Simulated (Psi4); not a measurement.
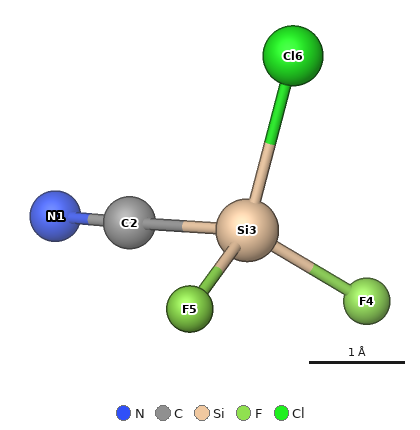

The input geometry (ball-and-stick view, seen at a tilt; atoms are numbered from 1 in the order of the input). Bond lengths as drawn: Cl–Si 2.00 Å, C–N 1.15 Å, C–Si 1.83 Å and F–Si 1.57 Å.

# Single-point calculation of CClF₂NSi

- system: CClF₂NSi, SMILES N#C[Si](F)(F)Cl
- method: HF/6-311+G**, RHF (Psi4 1.11)

The geometry comes from this level: PBE0-D4/def2-TZVP.

### Log
```
Psi4 1.11 release

   => Loading Basis Set <=

    Name: 6-311+G**
    Role: ORBITAL
    Keyword: BASIS

         ---------------------------------------------------------
                                   SCF
                              RHF Reference
                        1 Threads,   1525 MiB Core
         ---------------------------------------------------------

  ==> Geometry <==

    Molecular point group: c1
    Full point group: C1

    Geometry (in Angstrom), charge = 0, multiplicity = 1:

       Center              X                  Y                   Z               Mass
    ------------   -----------------  -----------------  -----------------  -----------------
         N            2.220341114848    -1.380763807680     1.072165668021    14.003074004430
         C            1.325041114848    -0.897863807680     0.534765668021    12.000000000000
         SI          -0.099458885152    -0.111863807680    -0.295534331979    27.976926534650
         F           -1.192958885152    -1.208863807680    -0.532934331979    18.998403162730
         F            0.382541114848     0.430636192320    -1.684234331979    18.998403162730
         CL          -0.823958885152     1.373336192320     0.828165668021    34.968852682000

  Running in c1 symmetry.

  Rotational constants: A =      0.09481  B =      0.06313  C =      0.05244 [cm^-1]
  Rotational constants: A =   2842.36767  B =   1892.49651  C =   1572.24087 [MHz]
  Nuclear repulsion =  351.977762816507550

  Charge       = 0
  Multiplicity = 1
  Electrons    = 62
  Nalpha       = 31
  Nbeta        = 31

  ==> Algorithm <==

  SCF Algorithm Type is DF.
  DIIS enabled.
  MOM disabled.
  Fractional occupation disabled.
  Guess Type is SAD.
  Energy threshold   = 1.00e-06
  Density threshold  = 1.00e-06
  Integral threshold = 1.00e-12

  ==> Primary Basis <==

  Basis Set: 6-311+G**
    Blend: 6-311+G**
    Number of shells: 68
    Number of basis functions: 148
    Number of Cartesian functions: 154
    Spherical Harmonics?: true
    Max angular momentum: 2

   => Loading Basis Set <=

    Name: (6-311+G** AUX)
    Role: JKFIT
    Keyword: DF_BASIS_SCF

  ==> Integral Setup <==

  DFHelper Memory: AOs need 0.115 GiB; user supplied 1.118 GiB.
  SCF_SUBTYPE=INCORE selected. In-core MEM_DF algorithm will be used.
  Using in-core AOs.

  ==> MemDFJK: Density-Fitted J/K Matrices <==

    J tasked:                   Yes
    K tasked:                   Yes
    wK tasked:                   No
    Memory [MiB]:              1144
    Algorithm:                 Core
    Schwarz Cutoff:           1E-12
    Mask sparsity (%):       7.5420
    Fitting Condition:        1E-10

   => Auxiliary Basis Set <=

  Basis Set: (6-311+G** AUX)
    Blend: HEAVY-AUG-CC-PVTZ-JKFIT
    Number of shells: 204
    Number of basis functions: 708
    Number of Cartesian functions: 884
    Spherical Harmonics?: true
    Max angular momentum: 4

  Minimum eigenvalue in the overlap matrix is 4.8502423406E-04.
  Reciprocal condition number of the overlap matrix is 6.0188603538E-05.
    Using symmetric orthogonalization.

  ==> Pre-Iterations <==

  SCF Guess: Superposition of Atomic Densities via on-the-fly atomic UHF (no occupation information).

   -------------------------
    Irrep   Nso     Nmo
   -------------------------
     A        148     148
   -------------------------
    Total     148     148
   -------------------------

  ==> Iterations <==

                           Total Energy        Delta E     RMS |[F,P]|

   @DF-RHF iter SAD: -1038.71607015681343   -1.03872e+03   0.00000e+00
   @DF-RHF iter   1: -1039.79113002630856   -1.07506e+00   3.68743e-03 DIIS/ADIIS
   @DF-RHF iter   2: -1039.84687462974080   -5.57446e-02   2.71967e-03 DIIS/ADIIS
   @DF-RHF iter   3: -1039.90171156212341   -5.48369e-02   3.75592e-04 DIIS/ADIIS
   @DF-RHF iter   4: -1039.90320903928910   -1.49748e-03   1.70754e-04 DIIS/ADIIS
   @DF-RHF iter   5: -1039.90349845556443   -2.89416e-04   3.24179e-05 DIIS
   @DF-RHF iter   6: -1039.90352051209334   -2.20565e-05   1.05951e-05 DIIS
   @DF-RHF iter   7: -1039.90352308578440   -2.57369e-06   2.52237e-06 DIIS
   @DF-RHF iter   8: -1039.90352321860746   -1.32823e-07   6.14365e-07 DIIS
  Energy and wave function converged.

  ==> Post-Iterations <==

    Orbital Energies [Eh]
    ---------------------

    Doubly Occupied:

       1A   -104.887045     2A    -68.965102     3A    -26.353695
       4A    -26.353653     5A    -15.630733     6A    -11.296080
       7A    -10.615118     8A     -8.083249     9A     -8.080548
      10A     -8.080530    11A     -6.300391    12A     -4.409990
      13A     -4.409315    14A     -4.408235    15A     -1.672343
      16A     -1.652153    17A     -1.265468    18A     -1.165610
      19A     -0.874008    20A     -0.787512    21A     -0.778295
      22A     -0.750679    23A     -0.719412    24A     -0.710613
      25A     -0.701428    26A     -0.623118    27A     -0.590009
      28A     -0.538898    29A     -0.531764    30A     -0.517608
      31A     -0.510260

    Virtual:

      32A      0.046976    33A      0.064299    34A      0.068119
      35A      0.073520    36A      0.091090    37A      0.097248
      38A      0.111073    39A      0.125460    40A      0.132087
      41A      0.137843    42A      0.139076    43A      0.168774
      44A      0.176814    45A      0.191411    46A      0.208864
      47A      0.237467    48A      0.248320    49A      0.266919
      50A      0.284867    51A      0.294528    52A      0.315584
      53A      0.342422    54A      0.349734    55A      0.367799
      56A      0.398203    57A      0.399591    58A      0.402332
      59A      0.409641    60A      0.448916    61A      0.455052
      62A      0.465367    63A      0.506316    64A      0.508637
      65A      0.535198    66A      0.595169    67A      0.608831
      68A      0.651165    69A      0.717319    70A      0.744639
      71A      0.788681    72A      0.813250    73A      0.816324
      74A      0.842072    75A      0.929699    76A      1.000220
      77A      1.081668    78A      1.088985    79A      1.098734
      80A      1.105961    81A      1.124551    82A      1.142366
      83A      1.190356    84A      1.218834    85A      1.223908
      86A      1.384201    87A      1.430452    88A      1.436210
      89A      1.484999    90A      1.495598    91A      1.506232
      92A      1.558484    93A      1.599339    94A      1.604430
      95A      1.637692    96A      1.657559    97A      1.668825
      98A      1.677492    99A      1.703412   100A      1.774529
     101A      1.795355   102A      2.243952   103A      2.292005
     104A      2.365440   105A      2.371207   106A      2.600699
     107A      2.616524   108A      2.712439   109A      2.770657
     110A      2.902652   111A      2.908090   112A      3.235623
     113A      3.240884   114A      3.369259   115A      3.546733
     116A      4.148968   117A      4.153995   118A      4.156711
     119A      4.165504   120A      4.179583   121A      4.234024
     122A      4.235156   123A      4.317079   124A      4.390340
     125A      4.400132   126A      4.518384   127A      4.690716
     128A      5.000656   129A      6.178775   130A      6.888618
     131A      6.912637   132A      6.914080   133A      6.965836
     134A      6.984468   135A      6.992176   136A     10.397091
     137A     12.176618   138A     12.251075   139A     12.272543
     140A     25.128791   141A     26.700365   142A     26.750569
     143A     27.113443   144A     37.181157   145A     68.719494
     146A     68.733997   147A    143.924439   148A    219.266570

    Final Occupation by Irrep:
              A
    DOCC [    31 ]
    NA   [    31 ]
    NB   [    31 ]

  @DF-RHF Final Energy: -1039.90352321860746

   => Energetics <=

    Nuclear Repulsion Energy =            351.9777628165075498
    One-Electron Energy =               -2139.2368045023226841
    Two-Electron Energy =                 747.3555184672077303
    Total Energy =                      -1039.9035232186074609

Computation Completed

Properties will be evaluated at   0.000000,   0.000000,   0.000000 [a0]

Properties computed using the SCF density matrix

 Multipole Moments:

 ------------------------------------------------------------------------------------
     Multipole            Electronic (a.u.)      Nuclear  (a.u.)        Total (a.u.)
 ------------------------------------------------------------------------------------

 L = 1.  Multiply by 2.5417464519 to convert [e a0] to [Debye]
 Dipole X            :         -2.0741831            1.5101730           -0.5640101
 Dipole Y            :          0.9998388           -0.5214814            0.4783574
 Dipole Z            :         -1.4152248            1.3238881           -0.0913367
 Magnitude           :                                                    0.7451682

 ------------------------------------------------------------------------------------

	total time  =          2 seconds =       0.03 minutes

    Psi4 run time: 0:00:02.24
```

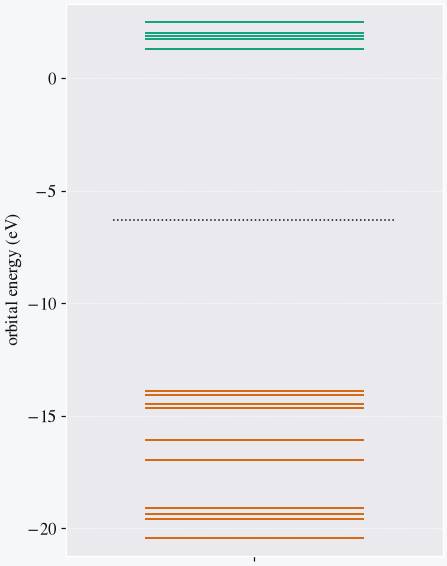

Orbital energies near the frontier; the dotted line parts filled from empty levels, and levels within 0.02 eV of each other stand side by side. Highest filled −13.88 eV, lowest empty 1.28 eV, 15.16 eV apart.

This output came from the following input.

### Input (job.in)
```
memory 1600 mb

molecule {
  0 1
  N      1.925400    -1.092200     1.077400
  C      1.030100    -0.609300     0.540000
  Si    -0.394400     0.176700    -0.290300
  F     -1.487900    -0.920300    -0.527700
  F      0.087600     0.719200    -1.679000
  Cl    -1.118900     1.661900     0.833400
  units angstrom
  symmetry c1
}

set basis 6-311+G**
set scf_type df
set level_shift 0.5

e_tot = energy("scf")
```

Launch command:
```bash
psi4 -n 1 job.in job.out
```

### Results in brief

| quantity | value |
| --- | --- |
| outcome | converged |
| total energy | −1039.903523 hartree |
| basis functions | 148 |
| HOMO | −13.88 eV |
| LUMO | 1.28 eV |
| dipole moment | 1.89 D |
| hardware | 1 thread of Intel Xeon @ 3.00GHz (Skylake/Cascade Lake), 64 GiB of memory available, shared host |
| wall time | 3.6 s |
| peak memory | 0.32 GiB |
